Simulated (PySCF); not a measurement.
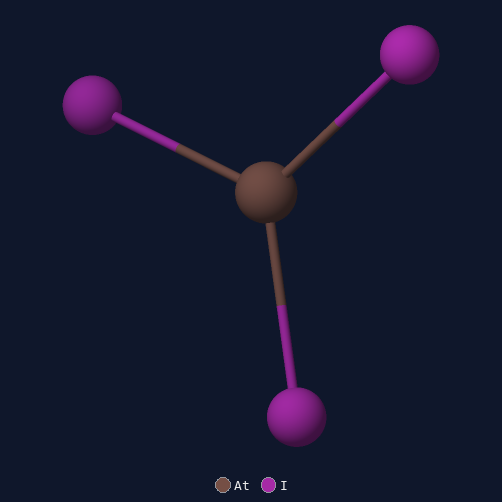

The picture shows a molecular structure as a ball-and-stick model. Every bond is drawn as one stick, whatever its order.

**Count the atoms of each element.**

AtI₃, 4 atoms: 1 astatine and 3 iodine.

**What is the point group of this geometry?**

D3h.

**How many sets of symmetry-equivalent atoms are there?**

2: 1 At, 3 I.

**Count the bonded pairs by element.**

3 At–I. Sticks follow a distance rule.

More results for the same structure follow; atom numbers are the same in all pictures, views and colours differ. Computed geometry: PBE0/def2-SVP with core potentials optimisation.

Vibrations

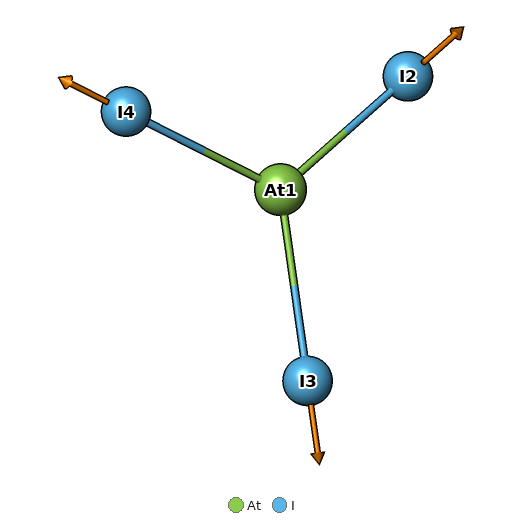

The arrows show one normal mode. Harmonic vibrations computed with RKS-based PBE0, At def2-SVP with ECP60, I def2-SVP with ECP28; scalar-relativistic core potentials; density fitting (PySCF 2.14.0) at a stationary point of the same level.

**Describe the motion.**

Mostly in-phase stretching of 3 At–I bonds.

**Estimate its harmonic wavenumber.**

129 cm⁻¹, symmetry a1' in D3h, infrared intensity 0.0 km/mol; it is mode 4 of 6 counted from the lowest.

The run warned: a mode under 25 cm-1 is near the numerical noise.

Levels of theory compared

Program: PySCF 2.14.0.

Tabulate vertical IP (eV) at these levels: B3LYP/def2-SVP with core potentials; B97-3/def2-SVP with core potentials; HF/def2-SVP with core potentials; MP2/def2-SVP with core potentials; PBE/def2-SVP with core potentials; PBE0/def2-SVP with core potentials; TPSSh/def2-SVP with core potentials; r2SCAN/def2-SVP with core potentials; r2SCANh/def2-SVP with core potentials.

```tsv
level	vertical IP (eV)
B3LYP/def2-SVP with core potentials	8.84
B97-3/def2-SVP with core potentials	8.99
HF/def2-SVP with core potentials	9.57
MP2/def2-SVP with core potentials	8.61
PBE/def2-SVP with core potentials	8.45
PBE0/def2-SVP with core potentials	9.02
TPSSh/def2-SVP with core potentials	8.78
r2SCAN/def2-SVP with core potentials	8.76
r2SCANh/def2-SVP with core potentials	8.94
```

Charges

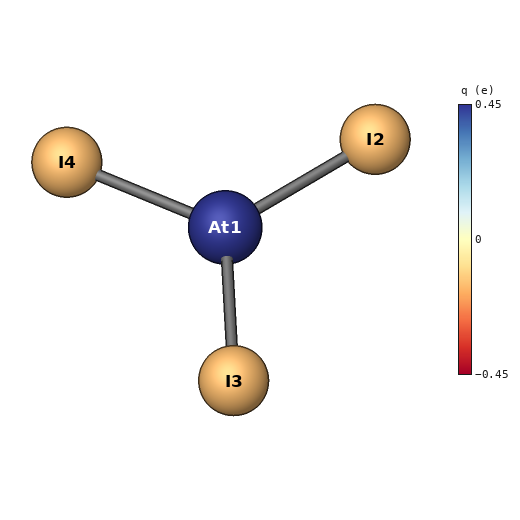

Atoms are coloured by their Mulliken charges. Level of theory: RKS-based PBE0, At def2-SVP with ECP60, I def2-SVP with ECP28; scalar-relativistic core potentials; density fitting (PySCF 2.14.0).

List the Mulliken charges.

| atom | value (e) |
| --- | --- |
| At1 | 0.45 |
| I2 | −0.15 |
| I3 | −0.15 |
| I4 | −0.15 |

The run warned: a mode under 25 cm-1 is near the numerical noise.

Mulliken values depend strongly on the basis set and can even reverse the polarity of a bond. Its softest mode lies under 30 cm⁻¹, so another, bent or twisted shape can't be ruled out.

Cost: 11 timed runs behind this (inputs of 4 atoms) took 6.7 to 73 s of wall time each (median 21 s), on 2 to 4 threads of Arm Neoverse N1 or Arm Neoverse V1 (where recorded). Some hosts were shared, so the times are rough.
